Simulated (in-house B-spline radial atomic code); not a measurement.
The closed-shell system Sb³⁹⁺, [Ne] 3s2. All runs are linear response, scalar-relativistic (spin-free X2C), without spin-orbit coupling, computed with an in-house B-spline radial code. Wanted, and plotted below: the lowest ¹P (full response) and ³P (Tamm-Dancoff) excitations, 3s→3p, by BHandHLYP, CAM-B3LYP, PBE, TDHF and wB97X.

The ¹P energy runs from 155.5 eV (TDHF) to 157.4 eV (PBE), the ³P energy from 120.6 eV (TDHF) to 124.0 eV (PBE). The gap between the two (full singlet less Tamm-Dancoff triplet) is smallest for wB97X (33.3 eV) and largest for BHandHLYP (35.4 eV).

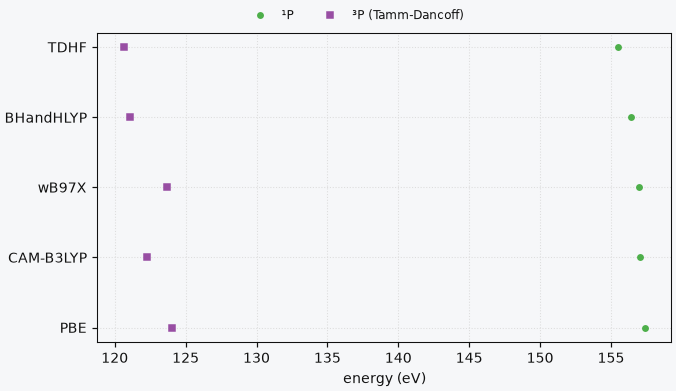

Run times: 5 timed runs behind this needed 0.4 to 0.8 s of wall time each (median 0.6 s), on one thread of Arm Neoverse N1. The hosts were shared with other jobs.
